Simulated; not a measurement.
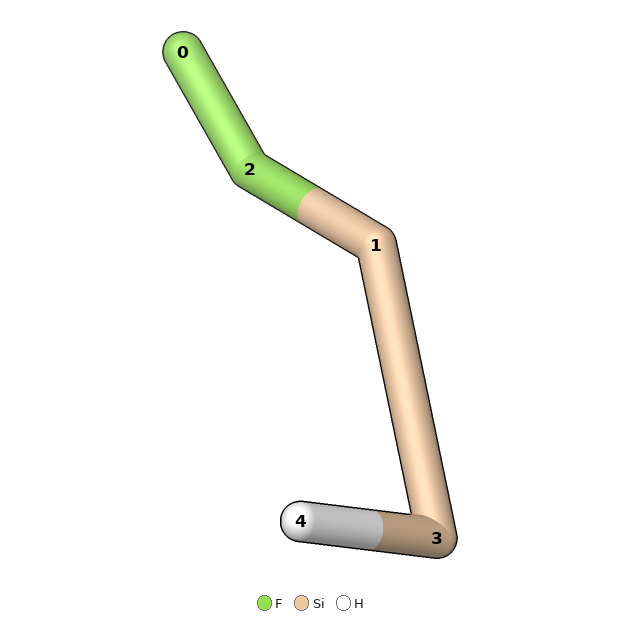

The picture shows the input geometry. Atoms are numbered from 0, in the order of the input.

The calculation was set up as follows.

```yaml
crystal:
  periodic: [false, false, false]
  atoms:
    - {symbol: F, position_ang: [0.860182, -3.002561, -0.011171]}
    - {symbol: Si, position_ang: [0.333068, -0.418440, 0.346711]}
    - {symbol: F, position_ang: [0.333203, -1.924484, -0.017873]}
    - {symbol: Si, position_ang: [-1.553037, 1.075640, -0.050235]}
    - {symbol: H, position_ang: [-0.751620, 1.259408, -1.343283]}
basis:
  gaussian: {orbitals: def2-SVP}
total_charge: 1
hamiltonian: {xc: pbe, dispersion: d4}
relax: {f_tol: 0.03, max_steps: 250}
```

It was started with:

```sh
dft run in.yaml --threads 2 --pin off --events-out ev --progress --plain --max-ram 4352MiB
```

Result (its end):

```
746 factors; their error is unknown
mean field -21175.48601210 eV, -778.1847576846 hartree, gradient 2.1e-5 eV, S^2 0.000000; 1 other end points of the search recorded, 0 dependent functions left out
the calculation of the forces begins
reference -21175.48604517 eV, -778.1847589001 hartree; 23, 23 occupied and 46, 46 virtual orbitals, 746 factors
Total energy: -21175.58102899 eV, -778.1882494912 hartree
Atom 0 at     1.055266    -2.500781    -0.361124 Å, force    -0.000052     0.006865     0.011055 eV/Å
Atom 1 at     1.088400    -1.535661     0.931810 Å, force     0.000471    -0.008310    -0.012296 eV/Å
Atom 2 at    -0.338265    -0.482617     0.297890 Å, force    -0.014155     0.009529    -0.005751 eV/Å
Atom 3 at    -1.786832     0.306169    -0.586495 Å, force     0.017803    -0.005433     0.003368 eV/Å
Atom 4 at    -0.796772     1.202453    -1.357933 Å, force    -0.004067    -0.002651     0.003625 eV/Å
Dipole moment:    -0.171881     0.409652     0.163521 e Å
```

Time and hardware: the calculation behind this (5 atoms in its input) took 18 s on 2 threads of Intel Xeon 6975P-C. The host was shared, so the time is rough. The program was a development build.
